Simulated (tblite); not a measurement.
**Run report: C5H12BFSi, geometry relaxation**

C5H12BFSi, computed with GFN2-xTB geometry optimisation, gas phase (tblite 0.8.0).

It belongs to a series of runs on one base structure; here: H on C replaced by F.

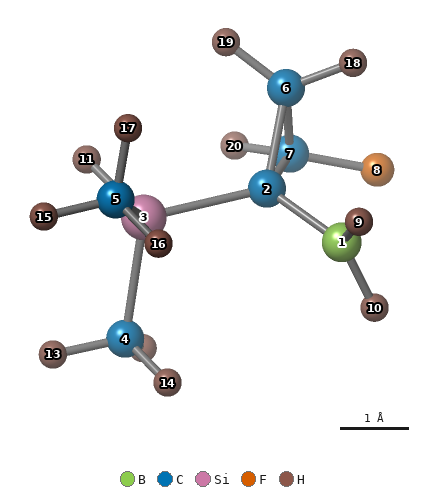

Fig. 1: The input geometry (ball-and-stick view, seen at a tilt; atoms are numbered from 1 in the order of the input). Bond lengths as drawn: B–C 1.58 Å, B–H 1.18 Å, C–C 1.52 to 1.53 Å, C–F 1.38 Å, C–H 1.10 to 1.12 Å, C–Si 1.87 to 1.89 Å and H–Si 1.46 Å.

**Summary**

| quantity | value |
| --- | --- |
| outcome | converged |
| total energy | −665.8983 eV |
| hardware | 1 CPU thread, shared host |
| wall time | 1 s |
| peak memory | 0.18 GiB |

**The input**
```
{"job": {"kind": "relax", "xc": "GFN2-xTB", "basis": "xTB"}, "charge": 0, "multiplicity": 1}
B     -1.437800     1.168800    -0.808900
C     -0.893300    -0.041000     0.050200
Si     0.975300    -0.316200     0.165000
C      1.644900    -0.614100    -1.557600
C      1.774400     1.200300     0.900400
C     -1.664900    -0.338900     1.339500
C     -1.748800    -1.294500     0.159800
F     -2.968300    -1.233900    -0.476700
H     -1.454100     2.257900    -0.351300
H     -1.716800     1.007700    -1.942600
H      1.254200    -1.476700     1.012300
H      1.153400    -1.521400    -1.980900
H      2.735300    -0.787800    -1.476900
H      1.445800     0.257800    -2.195400
H      2.867200     1.047100     0.964800
H      1.570100     2.080400     0.257100
H      1.363900     1.390400     1.909100
H     -2.591200     0.242300     1.510100
H     -1.070400    -0.741500     2.197200
H     -1.244000    -2.276200     0.321700
```

The first line tells a small driver script what to run in tblite; the rest is the geometry in Å.

Run as:
```bash
OMP_NUM_THREADS=1 python <driver script> task.json out
```

**Output**
```
step      E/eV     max force
  0    -665.50909    1.474
  1    -665.67350    1.070
  2    -665.77658    0.548
  3    -665.80785    0.425
  4    -665.84272    0.398
  5    -665.85557    0.282
  6    -665.86709    0.223
  7    -665.87213    0.160
  8    -665.87621    0.129
  9    -665.87871    0.106
 10    -665.88041    0.102
 11    -665.88174    0.105
 12    -665.88314    0.096
 13    -665.88446    0.084
 14    -665.88556    0.084
 15    -665.88652    0.076
 16    -665.88756    0.069
 17    -665.88861    0.071
 18    -665.88939    0.061
 19    -665.88985    0.051
 20    -665.89021    0.050
 21    -665.89064    0.047
 22    -665.89115    0.050
 23    -665.89162    0.049
 24    -665.89200    0.046
 25    -665.89233    0.041
 26    -665.89271    0.051
 27    -665.89312    0.064
 28    -665.89347    0.045
 29    -665.89374    0.042
 30    -665.89398    0.035
 31    -665.89423    0.053
 32    -665.89450    0.055
 33    -665.89472    0.043
 34    -665.89488    0.035
 35    -665.89501    0.030
 36    -665.89516    0.034
 37    -665.89537    0.035
 38    -665.89565    0.050
 39    -665.89595    0.046
 40    -665.89620    0.037
 41    -665.89637    0.027
 42    -665.89653    0.036
 43    -665.89672    0.041
 44    -665.89690    0.033
 45    -665.89702    0.018
 46    -665.89707    0.017
 47    -665.89712    0.018
 48    -665.89718    0.021
 49    -665.89724    0.020
 50    -665.89730    0.019
 51    -665.89736    0.014
 52    -665.89741    0.020
 53    -665.89748    0.023
 54    -665.89754    0.019
 55    -665.89758    0.016
 56    -665.89761    0.014
 57    -665.89764    0.017
 58    -665.89767    0.017
 59    -665.89771    0.021
 60    -665.89774    0.016
 61    -665.89777    0.011
 62    -665.89779    0.011
 63    -665.89782    0.015
 64    -665.89784    0.016
 65    -665.89787    0.013
 66    -665.89789    0.016
 67    -665.89792    0.017
 68    -665.89795    0.014
 69    -665.89798    0.011
 70    -665.89800    0.011
 71    -665.89802    0.010
 72    -665.89805    0.012
 73    -665.89808    0.016
 74    -665.89812    0.015
 75    -665.89817    0.018
 76    -665.89821    0.018
 77    -665.89826    0.014
 78    -665.89829    0.012
 79    -665.89831    0.008
```

**Trajectory as extended XYZ (Å, eV, eV/Å), 11 of the 80 frames kept, from step=0 to step=79**
```
20
Properties=species:S:1:pos:R:3:forces:R:3 step=0 energy=-665.50909
B    -1.4378    1.1688   -0.8089    0.5010  -0.2660  -0.0120
C    -0.8933   -0.0410    0.0502   -1.2110  -0.0070   0.2700
Si    0.9753   -0.3162    0.1650   -0.4220  -0.1980  -0.0280
C     1.6449   -0.6141   -1.5576    0.2060  -0.5860  -0.4460
C     1.7744    1.2003    0.9004    0.3190   0.7750   0.3400
C    -1.6649   -0.3389    1.3395    0.3730  -0.5600  -0.1460
C    -1.7488   -1.2945    0.1598    0.6690   0.9610   0.8950
F    -2.9683   -1.2339   -0.4767    0.5550  -0.8040  -0.0140
H    -1.4541    2.2579   -0.3513   -0.0400  -0.3020  -0.0470
H    -1.7168    1.0077   -1.9426   -0.0080   0.0270   0.2380
H     1.2542   -1.4767    1.0123   -0.0360  -0.2220   0.1680
H     1.1534   -1.5214   -1.9809    0.5750   0.8050   0.0440
H     2.7353   -0.7878   -1.4769   -0.6800   0.0760  -0.3970
H     1.4458    0.2578   -2.1954    0.1930  -0.5240   0.0760
H     2.8672    1.0471    0.9648   -0.6320   0.3090   0.0930
H     1.5701    2.0804    0.2571    0.2410  -0.4570   0.5600
H     1.3639    1.3904    1.9091    0.4250   0.0980  -0.5600
H    -2.5912    0.2423    1.5101    0.9180  -0.4540   0.2550
H    -1.0704   -0.7415    2.1972   -0.9230   0.7160  -0.5840
H    -1.2440   -2.2762    0.3217   -1.0250   0.6140  -0.7040
20
Properties=species:S:1:pos:R:3:forces:R:3 step=8 energy=-665.87621
B    -1.3929    1.1617   -0.8154   -0.0230  -0.0250   0.0410
C    -0.9283   -0.0257    0.0704   -0.0450  -0.0210   0.0370
Si    0.9562   -0.3216    0.1677   -0.0310   0.0860  -0.0750
C     1.6458   -0.6332   -1.5703    0.0020   0.0200  -0.0060
C     1.7749    1.2189    0.9146   -0.0040  -0.0240  -0.0030
C    -1.6650   -0.3422    1.3547   -0.0790  -0.0940  -0.0400
C    -1.7485   -1.2672    0.1807   -0.0800  -0.0450   0.0870
F    -2.9396   -1.3431   -0.4981    0.0750   0.0670   0.0630
H    -1.4485    2.2356   -0.3490    0.0440  -0.0180  -0.0290
H    -1.7043    0.9968   -1.9324    0.0880  -0.0120   0.0320
H     1.2209   -1.4930    1.0280   -0.0700  -0.0020   0.0100
H     1.1925   -1.5029   -2.0320   -0.0030  -0.0340  -0.0480
H     2.7174   -0.7956   -1.5296    0.0300  -0.0240  -0.0400
H     1.4640    0.2193   -2.2184    0.0000  -0.0110  -0.0240
H     2.8484    1.0827    0.9851    0.0370   0.0230   0.0250
H     1.5915    2.0908    0.2947    0.0000   0.0390   0.0120
H     1.4001    1.4327    1.9093   -0.0020   0.0330   0.0310
H    -2.5498    0.2378    1.5843    0.0650  -0.0400  -0.0110
H    -1.1203   -0.6777    2.2290   -0.0530   0.0180  -0.0760
H    -1.3198   -2.2634    0.2237    0.0470   0.0620   0.0130
20
Properties=species:S:1:pos:R:3:forces:R:3 step=16 energy=-665.88756
B    -1.3886    1.1533   -0.8048    0.0470   0.0390  -0.0330
C    -0.9421   -0.0293    0.0847    0.0170   0.0140   0.0090
Si    0.9485   -0.3020    0.1512    0.0120   0.0270  -0.0220
C     1.6460   -0.6357   -1.5851   -0.0080   0.0260  -0.0110
C     1.7765    1.2284    0.9182   -0.0060   0.0030  -0.0110
C    -1.6768   -0.3541    1.3659   -0.0230  -0.0390  -0.0200
C    -1.7551   -1.2742    0.1905   -0.0330  -0.0110   0.0540
F    -2.9442   -1.3424   -0.4891    0.0510  -0.0210   0.0340
H    -1.4239    2.2324   -0.3548    0.0000   0.0300   0.0090
H    -1.6550    0.9838   -1.9299    0.0270  -0.0080  -0.0350
H     1.1731   -1.4753    1.0189    0.0080  -0.0300   0.0190
H     1.1961   -1.5060   -2.0509   -0.0490  -0.0270   0.0170
H     2.7176   -0.8043   -1.5519    0.0180   0.0050   0.0310
H     1.4686    0.2111   -2.2411   -0.0070   0.0270  -0.0250
H     2.8503    1.0954    0.9969    0.0220  -0.0240  -0.0120
H     1.5990    2.1086    0.3088   -0.0030   0.0410  -0.0270
H     1.4025    1.4433    1.9137   -0.0400  -0.0230   0.0220
H    -2.5593    0.2292    1.5919    0.0370  -0.0530   0.0190
H    -1.1307   -0.6897    2.2371   -0.0330   0.0060  -0.0180
H    -1.3076   -2.2618    0.2266   -0.0370   0.0180   0.0020
20
Properties=species:S:1:pos:R:3:forces:R:3 step=24 energy=-665.89200
B    -1.3639    1.1578   -0.8082   -0.0220  -0.0010  -0.0070
C    -0.9508   -0.0278    0.0926    0.0020   0.0040   0.0140
Si    0.9424   -0.2902    0.1426    0.0170   0.0150  -0.0070
C     1.6382   -0.6280   -1.5938   -0.0130  -0.0030   0.0080
C     1.7737    1.2363    0.9129   -0.0090  -0.0030   0.0090
C    -1.6817   -0.3626    1.3732   -0.0070  -0.0110   0.0170
C    -1.7558   -1.2797    0.1975   -0.0260   0.0090   0.0290
F    -2.9454   -1.3531   -0.4781    0.0110  -0.0200  -0.0050
H    -1.4076    2.2405   -0.3653    0.0090  -0.0010   0.0090
H    -1.5975    0.9827   -1.9401    0.0340   0.0040  -0.0300
H     1.1594   -1.4677    1.0111    0.0270   0.0030  -0.0070
H     1.1777   -1.5025   -2.0429   -0.0020  -0.0040  -0.0120
H     2.7091   -0.8042   -1.5516   -0.0160  -0.0050  -0.0030
H     1.4694    0.2106   -2.2641   -0.0130   0.0010   0.0260
H     2.8468    1.0946    0.9971   -0.0090  -0.0070   0.0040
H     1.6061    2.1279    0.3151   -0.0120  -0.0160  -0.0150
H     1.3882    1.4348    1.9080    0.0050   0.0120   0.0160
H    -2.5675    0.2084    1.6115   -0.0010   0.0000  -0.0260
H    -1.1384   -0.7003    2.2441    0.0340  -0.0060  -0.0020
H    -1.3074   -2.2669    0.2353   -0.0110   0.0310  -0.0160
20
Properties=species:S:1:pos:R:3:forces:R:3 step=32 energy=-665.89450
B    -1.3506    1.1588   -0.8133    0.0120   0.0020   0.0000
C    -0.9618   -0.0256    0.0976    0.0320  -0.0190  -0.0070
Si    0.9332   -0.2851    0.1423    0.0540   0.0020  -0.0090
C     1.6236   -0.6270   -1.5955   -0.0100   0.0050   0.0120
C     1.7660    1.2395    0.9154   -0.0080  -0.0110  -0.0050
C    -1.6844   -0.3666    1.3800   -0.0070  -0.0090  -0.0060
C    -1.7591   -1.2821    0.2030   -0.0070  -0.0030   0.0050
F    -2.9480   -1.3657   -0.4723   -0.0010   0.0080   0.0090
H    -1.3979    2.2412   -0.3707   -0.0180   0.0100   0.0070
H    -1.5307    0.9880   -1.9562    0.0120  -0.0030  -0.0060
H     1.1772   -1.4626    1.0024   -0.0140  -0.0080   0.0120
H     1.1598   -1.5004   -2.0449    0.0030   0.0220  -0.0040
H     2.6941   -0.8077   -1.5528   -0.0280   0.0030  -0.0140
H     1.4564    0.2148   -2.2623   -0.0020  -0.0180   0.0130
H     2.8386    1.0913    1.0001   -0.0200   0.0090   0.0000
H     1.6015    2.1281    0.3120    0.0000  -0.0120   0.0120
H     1.3819    1.4418    1.9110    0.0040   0.0100  -0.0160
H    -2.5724    0.1986    1.6227   -0.0020   0.0010  -0.0060
H    -1.1294   -0.7032    2.2445   -0.0030   0.0030  -0.0010
H    -1.3029   -2.2652    0.2337    0.0020   0.0080   0.0020
20
Properties=species:S:1:pos:R:3:forces:R:3 step=40 energy=-665.89620
B    -1.3291    1.1565   -0.8145   -0.0170   0.0070  -0.0080
C    -0.9532   -0.0304    0.0990   -0.0160   0.0130  -0.0050
Si    0.9402   -0.2949    0.1513    0.0130   0.0210  -0.0280
C     1.6098   -0.6264   -1.5963    0.0050  -0.0020  -0.0040
C     1.7601    1.2406    0.9173    0.0030  -0.0050  -0.0030
C    -1.6802   -0.3669    1.3796   -0.0070  -0.0030   0.0050
C    -1.7566   -1.2834    0.2050    0.0170  -0.0030  -0.0080
F    -2.9487   -1.3647   -0.4648    0.0170   0.0080  -0.0140
H    -1.4135    2.2362   -0.3693   -0.0060  -0.0090   0.0110
H    -1.4674    0.9922   -1.9648    0.0120  -0.0080   0.0040
H     1.1801   -1.4720    1.0137    0.0000   0.0060  -0.0020
H     1.1367   -1.4913   -2.0523   -0.0010   0.0040   0.0180
H     2.6796   -0.8115   -1.5707   -0.0070  -0.0020  -0.0110
H     1.4370    0.2215   -2.2536    0.0020   0.0010   0.0220
H     2.8329    1.0987    1.0057   -0.0050   0.0160   0.0080
H     1.5923    2.1241    0.3071    0.0030  -0.0210  -0.0080
H     1.3726    1.4543    1.9093    0.0010  -0.0200  -0.0100
H    -2.5707    0.1962    1.6161    0.0000   0.0210   0.0130
H    -1.1272   -0.7023    2.2453   -0.0070   0.0020   0.0160
H    -1.2999   -2.2657    0.2340   -0.0070  -0.0230   0.0030
20
Properties=species:S:1:pos:R:3:forces:R:3 step=47 energy=-665.89712
B    -1.3236    1.1542   -0.8140    0.0060  -0.0010   0.0000
C    -0.9480   -0.0321    0.1012   -0.0100   0.0060  -0.0010
Si    0.9450   -0.2986    0.1533    0.0060   0.0080  -0.0080
C     1.6051   -0.6260   -1.5969    0.0020  -0.0020  -0.0060
C     1.7597    1.2393    0.9162    0.0040   0.0060   0.0030
C    -1.6791   -0.3665    1.3801   -0.0020   0.0050   0.0040
C    -1.7525   -1.2846    0.2062   -0.0010   0.0060  -0.0060
F    -2.9413   -1.3608   -0.4701   -0.0020  -0.0010  -0.0120
H    -1.4289    2.2305   -0.3642   -0.0120  -0.0130   0.0010
H    -1.4326    0.9926   -1.9680    0.0020  -0.0010   0.0120
H     1.1801   -1.4733    1.0182    0.0100  -0.0090   0.0020
H     1.1223   -1.4863   -2.0506    0.0010   0.0030  -0.0050
H     2.6741   -0.8152   -1.5858   -0.0030  -0.0040   0.0040
H     1.4277    0.2281   -2.2445    0.0030  -0.0050  -0.0040
H     2.8330    1.1085    1.0116    0.0010  -0.0050   0.0000
H     1.5879    2.1172    0.2997    0.0010   0.0010   0.0030
H     1.3651    1.4519    1.9052   -0.0010   0.0020  -0.0020
H    -2.5672    0.2018    1.6144   -0.0080   0.0040   0.0020
H    -1.1301   -0.6997    2.2494    0.0000  -0.0080   0.0030
H    -1.3019   -2.2703    0.2357    0.0030   0.0060   0.0120
20
Properties=species:S:1:pos:R:3:forces:R:3 step=55 energy=-665.89758
B    -1.3203    1.1525   -0.8113   -0.0040  -0.0010   0.0070
C    -0.9446   -0.0314    0.1065   -0.0030  -0.0050  -0.0040
Si    0.9486   -0.3001    0.1529   -0.0030   0.0060   0.0030
C     1.6022   -0.6268   -1.6003    0.0000  -0.0020   0.0000
C     1.7603    1.2397    0.9155    0.0040   0.0070   0.0040
C    -1.6833   -0.3643    1.3816    0.0130   0.0100   0.0000
C    -1.7520   -1.2821    0.2070   -0.0020  -0.0040   0.0040
F    -2.9336   -1.3589   -0.4812   -0.0060  -0.0010   0.0010
H    -1.4505    2.2240   -0.3584   -0.0090   0.0060  -0.0040
H    -1.4096    0.9910   -1.9664    0.0020   0.0050   0.0010
H     1.1899   -1.4755    1.0166    0.0020   0.0030  -0.0060
H     1.1141   -1.4836   -2.0549    0.0010  -0.0010   0.0000
H     2.6702   -0.8215   -1.5917    0.0000  -0.0030   0.0010
H     1.4275    0.2289   -2.2465    0.0050  -0.0010   0.0000
H     2.8333    1.1107    1.0152    0.0030  -0.0060  -0.0010
H     1.5893    2.1174    0.2984    0.0010   0.0000  -0.0040
H     1.3616    1.4532    1.9026    0.0000  -0.0010   0.0030
H    -2.5692    0.2082    1.6151    0.0030  -0.0070  -0.0070
H    -1.1368   -0.7032    2.2504   -0.0100   0.0020   0.0100
H    -1.3023   -2.2676    0.2458    0.0020  -0.0060  -0.0060
20
Properties=species:S:1:pos:R:3:forces:R:3 step=63 energy=-665.89782
B    -1.3211    1.1526   -0.8084    0.0000  -0.0030   0.0040
C    -0.9429   -0.0316    0.1089   -0.0040   0.0010   0.0030
Si    0.9503   -0.2989    0.1522   -0.0050  -0.0010   0.0030
C     1.6008   -0.6277   -1.6019    0.0020  -0.0010  -0.0010
C     1.7617    1.2408    0.9157    0.0030   0.0010  -0.0010
C    -1.6842   -0.3646    1.3827    0.0050   0.0140  -0.0010
C    -1.7509   -1.2824    0.2082   -0.0010  -0.0010   0.0030
F    -2.9315   -1.3587   -0.4819   -0.0050  -0.0020   0.0000
H    -1.4709    2.2223   -0.3573   -0.0060   0.0000   0.0090
H    -1.3929    0.9945   -1.9649    0.0000  -0.0020  -0.0090
H     1.1976   -1.4754    1.0121   -0.0040   0.0000   0.0020
H     1.1085   -1.4819   -2.0569   -0.0020   0.0000   0.0030
H     2.6677   -0.8281   -1.5937    0.0030  -0.0020   0.0010
H     1.4307    0.2288   -2.2481    0.0040   0.0020  -0.0010
H     2.8344    1.1092    1.0169    0.0020   0.0010   0.0000
H     1.5927    2.1180    0.2974    0.0040   0.0000  -0.0010
H     1.3616    1.4555    1.9021    0.0020  -0.0030  -0.0020
H    -2.5705    0.2095    1.6103   -0.0070  -0.0060   0.0020
H    -1.1443   -0.7027    2.2561    0.0030   0.0020  -0.0090
H    -1.3019   -2.2683    0.2472    0.0060  -0.0020  -0.0050
20
Properties=species:S:1:pos:R:3:forces:R:3 step=71 energy=-665.89802
B    -1.3259    1.1534   -0.8075    0.0010  -0.0030   0.0070
C    -0.9438   -0.0301    0.1089    0.0010   0.0030   0.0080
Si    0.9503   -0.2975    0.1518   -0.0030   0.0000   0.0000
C     1.6018   -0.6283   -1.6017    0.0000  -0.0030  -0.0030
C     1.7656    1.2407    0.9146    0.0000   0.0010   0.0010
C    -1.6858   -0.3630    1.3823    0.0060   0.0010   0.0000
C    -1.7502   -1.2822    0.2090    0.0030   0.0000  -0.0060
F    -2.9316   -1.3599   -0.4796   -0.0020  -0.0050  -0.0070
H    -1.4944    2.2179   -0.3508   -0.0050   0.0040  -0.0040
H    -1.3831    0.9983   -1.9653   -0.0010   0.0060  -0.0070
H     1.1991   -1.4751    1.0105   -0.0090   0.0050   0.0020
H     1.1045   -1.4798   -2.0563   -0.0020  -0.0020  -0.0030
H     2.6674   -0.8356   -1.5931    0.0010  -0.0020   0.0070
H     1.4384    0.2285   -2.2490   -0.0010   0.0040   0.0020
H     2.8379    1.1072    1.0174   -0.0020  -0.0050  -0.0020
H     1.5999    2.1186    0.2963    0.0000  -0.0020   0.0000
H     1.3648    1.4558    1.9006    0.0020   0.0030   0.0000
H    -2.5758    0.2068    1.6076    0.0070  -0.0020   0.0030
H    -1.1458   -0.6983    2.2565    0.0030   0.0000  -0.0030
H    -1.2984   -2.2669    0.2448    0.0000  -0.0040   0.0050
20
Properties=species:S:1:pos:R:3:forces:R:3 step=79 energy=-665.89831
B    -1.3359    1.1565   -0.8065   -0.0020   0.0000   0.0010
C    -0.9454   -0.0263    0.1075    0.0020   0.0020   0.0020
Si    0.9477   -0.2947    0.1506   -0.0010  -0.0020   0.0080
C     1.6021   -0.6308   -1.6006    0.0000   0.0000   0.0030
C     1.7708    1.2397    0.9126    0.0010   0.0030   0.0000
C    -1.6848   -0.3624    1.3812   -0.0030  -0.0030  -0.0010
C    -1.7465   -1.2824    0.2083    0.0020   0.0030  -0.0040
F    -2.9266   -1.3654   -0.4820   -0.0020  -0.0030   0.0040
H    -1.5374    2.2136   -0.3453    0.0000   0.0000  -0.0020
H    -1.3695    1.0114   -1.9668    0.0010  -0.0010   0.0000
H     1.1893   -1.4707    1.0136   -0.0010   0.0020  -0.0010
H     1.0982   -1.4759   -2.0598   -0.0010   0.0000   0.0010
H     2.6654   -0.8492   -1.5852    0.0010  -0.0010  -0.0030
H     1.4510    0.2295   -2.2464    0.0030   0.0010   0.0000
H     2.8422    1.0985    1.0147    0.0010  -0.0020  -0.0020
H     1.6112    2.1182    0.2937   -0.0010   0.0010  -0.0050
H     1.3728    1.4593    1.8987   -0.0020  -0.0030   0.0010
H    -2.5771    0.2026    1.6081    0.0030   0.0040   0.0030
H    -1.1410   -0.6947    2.2543   -0.0040  -0.0050  -0.0020
H    -1.2917   -2.2659    0.2461    0.0040   0.0050  -0.0030
```

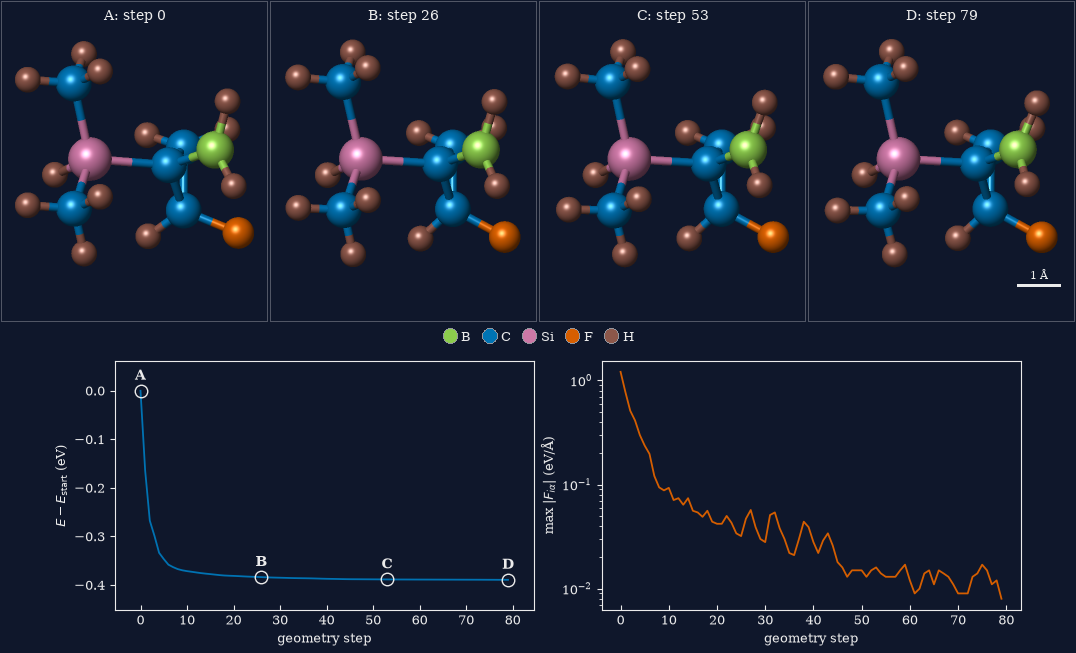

Fig. 2: Frames of the relaxation (ball-and-stick view, seen at a tilt) above the curves, on which the letters mark them (steps are counted from 0).

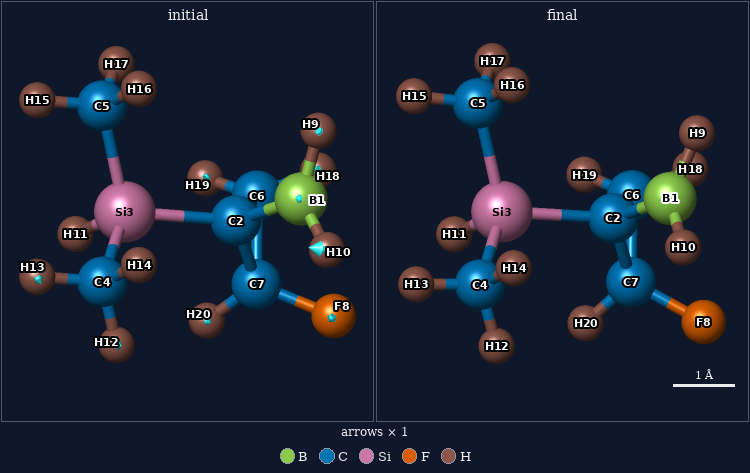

Fig. 3: Before (left) and after (right) the relaxation, at one scale (ball-and-stick view, seen at a tilt). The teal arrows give the displacements, at true length. After 79 geometry steps the energy has fallen by 0.389 eV. The largest force component goes from 1.2 to 0.008 eV/Å. The largest move after the best rigid fit is that of H10, 0.35 Å. By element the largest moves are H 0.35 Å, F 0.14 Å, B 0.10 Å, C 0.08 Å, Si 0.04 Å. Distances before and after: C6–H19 1.119 → 1.081 Å, B1–C2 1.581 → 1.545 Å, C4–H12 1.115 → 1.086 Å, C2–C7 1.522 → 1.493 Å. Among the angles that change: F8–C7–H20 120.4° → 108.9°, B1–C2–C6 115.6° → 123.1°, B1–C2–Si3 119.0° → 111.8°. (Atoms are counted from 1 in the order of the input.)

Hardware: one thread of Arm Neoverse N1. The machine was shared with other jobs.
